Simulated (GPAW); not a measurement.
# The basis that the transmission of a Bi chain with an O atom on top of one atom needs, part 2 of 2

Aim: T(E), conductance and thermopower of a Bi chain with an O atom on top of one atom, and what cheaper settings cost in accuracy.

GPAW 26.7.0; GPAW LCAO, PAW setups; Landauer transmission from Green's functions with principal layers (ASE), zero bias.

So far, transmission at the Fermi level (one spin): step 2 (GPAW, dzp, PBE, GPAW) 1.63; step 3 (basis szp(dzp), PBE, GPAW) 1.63; step 4 (basis sz(dzp), PBE, GPAW) 1.66; step 5 (LDA) 1.65.

### 8. Temperature 700

Temperature enters only through the Fermi window.

This step: GPAW LCAO, PAW setups; Landauer transmission from Green's functions with principal layers (ASE), zero bias (GPAW 26.7.0).

The input, run.py:

```python
import json
import numpy as np
from ase import Atoms
from ase.transport.calculators import TransportCalculator
from gpaw import GPAW, FermiDirac
from gpaw.lcao.tools import get_lcao_hamiltonian
from scipy.linalg import eigh

# The junction with lead layers at both ends, along the third cell vector
device = Atoms(
    ['Bi', 'Bi', 'Bi', 'Bi', 'Bi', 'O', 'Bi', 'Bi', 'Bi', 'Bi'],
    positions=[
        [4.50000, 4.50000, 1.45000],
        [4.50000, 4.50000, 4.35000],
        [4.50000, 4.50000, 7.25000],
        [4.50000, 4.50000, 10.15000],
        [4.50000, 4.50000, 13.05000],
        [6.33220, 4.50000, 13.05000],
        [4.50000, 4.50000, 15.95000],
        [4.50000, 4.50000, 18.85000],
        [4.50000, 4.50000, 21.75000],
        [4.50000, 4.50000, 24.65000]],
    cell=[[9.0, 0.0, 0.0], [0.0, 9.0, 0.0], [0.0, 0.0, 26.1]],
    pbc=True)

# One principal layer of the lead: the first 2 atoms of the device
lead = Atoms(
    ['Bi', 'Bi'],
    positions=[
        [4.50000, 4.50000, 1.45000],
        [4.50000, 4.50000, 4.35000]],
    cell=[[9.0, 0.0, 0.0], [0.0, 9.0, 0.0], [0.0, 0.0, 5.8]],
    pbc=True)

settings = dict(mode='lcao', basis='dzp', xc='PBE', h=0.18,
                occupations=FermiDirac(0.1), maxiter=250,
                mixer=dict(beta=0.1, nmaxold=8, weight=100.0),
                convergence=dict(density=0.0001))
energies = np.arange(-3, 3 + 1e-9, 0.075)
eta = 0.0001
n1, n2 = 1, 1
# k and -k transmit alike, so half of the mesh across the current serves
mesh = [(i, j) for i in range(n1) for j in range(n2) if (i, j) <= (-i % n1, -j % n2)]
weights = np.array([1 if (i, j) == (-i % n1, -j % n2) else 2 for i, j in mesh]) / (n1 * n2)

# [... helper functions left out ...]
fermi_lead = ground_state(lead, (1, 1, 19), 'lead.txt')
fermi_device = ground_state(device, (1, 1, 3), 'device.txt')
# [... loop over the mesh left out, but for ...]
        # Shift the lead onto the potential of the device's first layer
        shift = ((H[:, 0, 0] - H0[:, 0, 0]) / S0[0, 0]).real.mean()
# [...]
kT = 8.617333e-5 * 700
bias = [0.1, 0.2, 0.5, 1.0, 1.5, 2.0]
# [... integrals and printing left out ...]
```

Started as:

```
$ OMP_NUM_THREADS=1 OPENBLAS_NUM_THREADS=1 python run.py
```

Output:

```text
basis functions: device 220, principal layer 46
Fermi level: lead -2.8497 eV, device -2.8546 eV; lead shifted by -0.0145 eV
largest coupling past the next layer 5.83e-06 eV, largest misfit of the first layer 0.065 eV
  E-E_F (eV)   T (one spin)  [channel counts left out]
    -3.000    9.8791e-01
    -2.925    7.3873e-01
    -2.850    4.9924e-03
    -2.775    1.1489e-01
    -2.700    2.2972e-01
    -2.625    2.8787e-01
    -2.550    3.1298e-01
    -2.475    3.1761e-01
    -2.400    3.0772e-01
    -2.325    2.8629e-01
    -2.250    2.5499e-01
    -2.175    2.1514e-01
    -2.100    1.6843e-01
    -2.025    1.1763e-01
    -1.950    6.7490e-02
    -1.875    2.5475e-02
[...]
2.475    9.7674e-01
     2.550    9.7701e-01
     2.625    9.7718e-01
     2.700    9.7727e-01
     2.775    9.7727e-01
     2.850    9.7718e-01
     2.925    9.7700e-01
     3.000    9.7672e-01
conductance at 700 K: 1.6239 G0 a cell; thermopower -5.924 uV/K
current from the zero-bias T(E) at 0.1 V: 12.578 uA
current from the zero-bias T(E) at 0.2 V: 25.127 uA
current from the zero-bias T(E) at 0.5 V: 62.355 uA
current from the zero-bias T(E) at 1.0 V: 122.01 uA
current from the zero-bias T(E) at 1.5 V: 178.61 uA
current from the zero-bias T(E) at 2.0 V: 233.37 uA
```

Wall time 28 s (1 thread of AMD EPYC 9R45, shared host); peak memory 1.3 GiB.

This step gave:

```
conductance                                    : 1.624 G₀
thermopower                                    : -5.924 μV/K
largest coupling past the next principal layer : 5.83e-6 eV
largest misfit of the first principal layer    : 0.06490 eV
shift that aligns the lead                     : -0.01451 eV
transmission at the Fermi level (one spin)     : 1.634
```

One spin. The transmission, zone mean by energy, zero at the Fermi level:

| energy (eV) | transmission, zone mean |
| --- | --- |
| -3.000 | 0.988 |
| -2.475 | 0.318 |
| -2.025 | 0.118 |
| -1.500 | 0.272 |
| -0.975 | 0.993 |
| -0.525 | 1.20 |
| 0.000 | 1.63 |
| 0.525 | 1.77 |
| 0.975 | 1.81 |
| 1.275 | 1.83 |
| 1.500 | 1.80 |
| 2.025 | 0.973 |
| 2.475 | 0.977 |
| 3.000 | 0.977 |

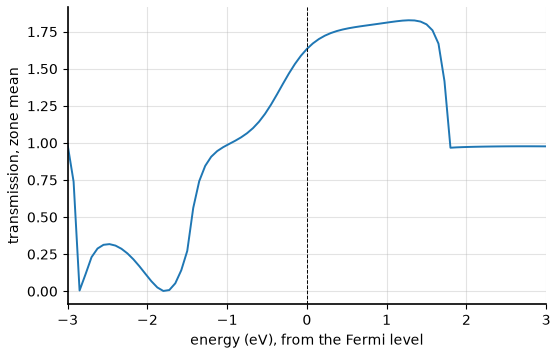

Transmission, zone mean against energy.

Not self-consistent under bias; the bias window is split evenly. Current through one cell, from the zero-bias transmission against bias:

| bias (V) | current through one cell, from the zero-bias transmission (μA) |
| --- | --- |
| 0.100 | 12.6 |
| 0.200 | 25.1 |
| 0.500 | 62.4 |
| 1.000 | 122 |
| 1.500 | 179 |
| 2.000 | 233 |

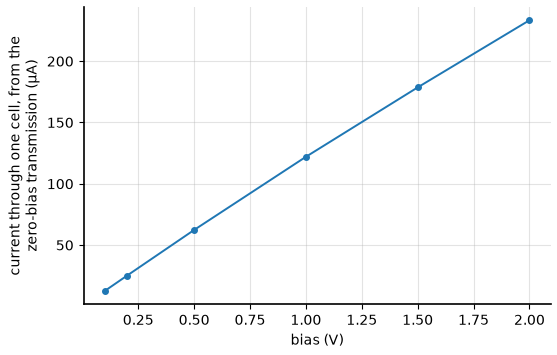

Current through one cell, from the zero-bias transmission against bias.

The transmission of the three most open eigenchannels by energy, zero at the Fermi level:

| energy (eV) | channel 1 | channel 2 | channel 3 |
| --- | --- | --- | --- |
| -3.000 | 0.988 | 3.1e-11 | 0 |
| -2.475 | 0.318 | 3.7e-11 | 0 |
| -2.025 | 0.118 | 3.5e-11 | 0 |
| -1.500 | 0.272 | 4.4e-10 | 3.4e-11 |
| -0.975 | 0.880 | 0.109 | 0.00408 |
| -0.525 | 0.943 | 0.132 | 0.120 |
| 0.000 | 0.968 | 0.526 | 0.140 |
| 0.525 | 0.975 | 0.675 | 0.123 |
| 0.975 | 0.977 | 0.743 | 0.0891 |
| 1.500 | 0.977 | 0.779 | 0.0435 |
| 2.025 | 0.973 | 5.1e-11 | 2.1e-11 |
| 2.475 | 0.977 | 1.9e-11 | 0 |
| 3.000 | 0.977 | 1.6e-11 | 0 |

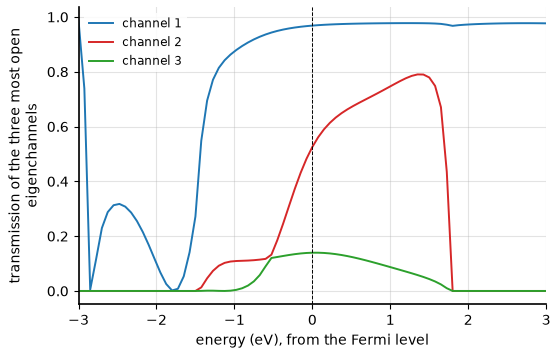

Transmission of the three most open eigenchannels against energy.

With these changes, and at 700 K in place of 300 K, the conductance is 1.62 G₀ against 1.63 in the dzp run; T at the Fermi level, which temperature doesn't enter, is 1.63 against 1.63.

### 9. A second varied run

A last run, with other settings again.

run.py, as its differences from that of step 8:

```diff
@@ -35,3 +35,3 @@
 settings = dict(mode='lcao', basis='dzp', xc='PBE', h=0.18,
-                occupations=FermiDirac(0.1), maxiter=250,
+                occupations=FermiDirac(2.0), maxiter=100,
                 mixer=dict(beta=0.1, nmaxold=8, weight=100.0),
@@ -52,3 +52,3 @@
 # [...]
-kT = 8.617333e-5 * 700
+kT = 8.617333e-5 * 300
 bias = [0.1, 0.2, 0.5, 1.0, 1.5, 2.0]
```

Output:

```text
basis functions: device 220, principal layer 46
Fermi level: lead -2.4149 eV, device -2.4427 eV; lead shifted by 0.0006 eV
largest coupling past the next layer 5.77e-06 eV, largest misfit of the first layer 0.004 eV
  E-E_F (eV)   T (one spin)  [channel counts left out]
    -3.000    5.2353e-02
    -2.925    9.5786e-02
    -2.850    1.5178e-01
    -2.775    2.1760e-01
    -2.700    2.8945e-01
    -2.625    3.6334e-01
    -2.550    4.3573e-01
    -2.475    5.0400e-01
    -2.400    5.6653e-01
    -2.325    6.2258e-01
    -2.250    6.7205e-01
    -2.175    7.1530e-01
    -2.100    7.5293e-01
    -2.025    7.8570e-01
    -1.950    8.1446e-01
    -1.875    8.4036e-01
[...]
2.475    9.7833e-01
     2.550    9.7782e-01
     2.625    9.7721e-01
     2.700    9.7649e-01
     2.775    9.7563e-01
     2.850    9.7463e-01
     2.925    9.7343e-01
     3.000    9.7200e-01
conductance at 300 K: 1.7996 G0 a cell; thermopower -0.8961 uV/K
current from the zero-bias T(E) at 0.1 V: 13.942 uA
current from the zero-bias T(E) at 0.2 V: 27.876 uA
current from the zero-bias T(E) at 0.5 V: 69.561 uA
current from the zero-bias T(E) at 1.0 V: 138.19 uA
current from the zero-bias T(E) at 1.5 V: 204.9 uA
current from the zero-bias T(E) at 2.0 V: 268.55 uA
```

It took 25 s on 1 thread; peak memory 1.3 GiB.

The run finished. A setting was moved off its sound value on purpose, so it serves as a test and not as the result.

The fault put into the input: a smearing of electronvolts (width = 2.0).

Side by side:

| quantity | this run | sound run | difference |
| --- | --- | --- | --- |
| conductance (G₀) | 1.7996 | 1.6311 | 0.168 |
| largest coupling past the next principal layer (eV) | 5.769e-6 | 5.832e-6 | -6.3e-8 |
| largest misfit of the first principal layer (eV) | 0.0042986 | 0.064902 | -0.0606 |
| shift that aligns the lead (eV) | 5.576e-4 | -0.014509 | 0.0151 |
| transmission at the Fermi level (one spin) | 1.8002 | 1.6337 | 0.167 |

The two runs differ clearly in the conductance: 1.80 G₀ against 1.63 G₀.

### 10. Results

| Item | Value |
| --- | --- |
| conductance | 1.63 G₀ |
| transmission at the Fermi level, mean of the spins | 1.63 |
| thermopower | -2.50 μV/K |

In words: In the dzp basis the junction conducts 1.63 G₀ at 300 K, with T = 1.63 a spin at the Fermi level; the sz basis reaches that conductance within 10 %. At the Fermi level the three most open eigenchannels pass 0.97, 0.53 and 0.14. Measured against the first run (dzp), the nearest curve is that of dzp-LDA (r.m.s. 0.023) and the farthest that of sz (0.18). Over the compared runs wall time goes from 17 s (sz) to 26 s (dzp), on a shared host. The geometry was built from estimated bond lengths and not relaxed, so the numbers describe this model structure. The run had no spin polarisation, so a magnetic state, which chains and small molecules with open shells often have, wasn't tested. Spin-orbit coupling is left out, which matters for the heavy atoms here. An evenly spaced straight chain is an idealisation: free chains tend to dimerise, zigzag or, where a band edge lies near the Fermi level, turn magnetic. The currents use the zero-bias T(E) throughout, which holds only while the bias is small against the distance to the nearest feature. The energy step is wider than the thermal energy, so the conductance and thermopower rest on interpolation of T(E).

[Logs are printed without paths, hosts, clocks, repeated set-up lines and the standing remarks that a program may print on its own settings, such as how far it seeks lower states.]

[Hosts, paths, dates, database ids (printed as entryN), source tags and the programs' standing remarks are cut or masked in the printed files.]
